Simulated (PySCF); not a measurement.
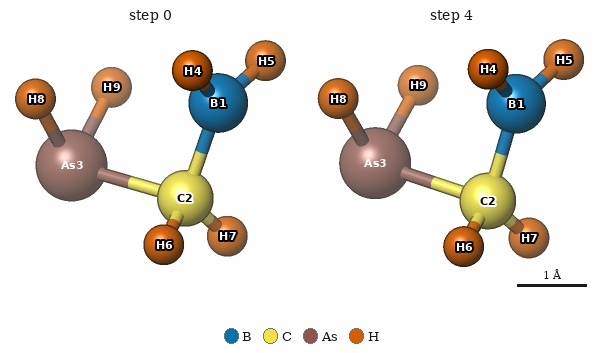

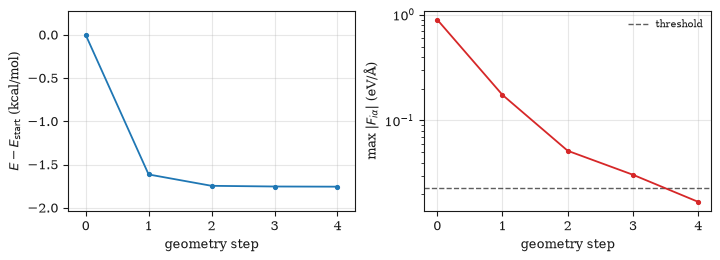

First and last geometry of a relaxation of CH₆AsB, with the history of the run. A ball-and-stick model, seen at a tilt.

The start comes from GFN2-xTB.

All numbers below come from PySCF, PBE0-D3(BJ)/def2-SVP geometry optimisation, gas phase. 

**Did the run converge, and what did it change?**

It converged. The energy falls by 1.76 kcal/mol in 4 geometry steps. The largest force component goes from 0.9 to 0.017 eV/Å. The largest move after the best rigid fit is that of H9, 0.089 Å. By element the largest moves are H 0.089 Å, B 0.057 Å, As 0.056 Å, C 0.046 Å. Near-neighbour distances that change, for instance: B1–H4 1.172 → 1.211 Å, As3–H8 1.502 → 1.527 Å, C2–H6 1.092 → 1.098 Å, B1–C2 1.541 → 1.537 Å. Bond angles that change, for instance: B1–C2–As3 100.3° → 95.0°, H8–As3–H9 89.2° → 92.2°, H6–C2–H7 108.3° → 111.1°.

Time and hardware: the PBE0-D3(BJ)/def2-SVP geometry optimisation behind this (9 atoms in its input) took 13 s (wall time) on one thread (processor not recorded).
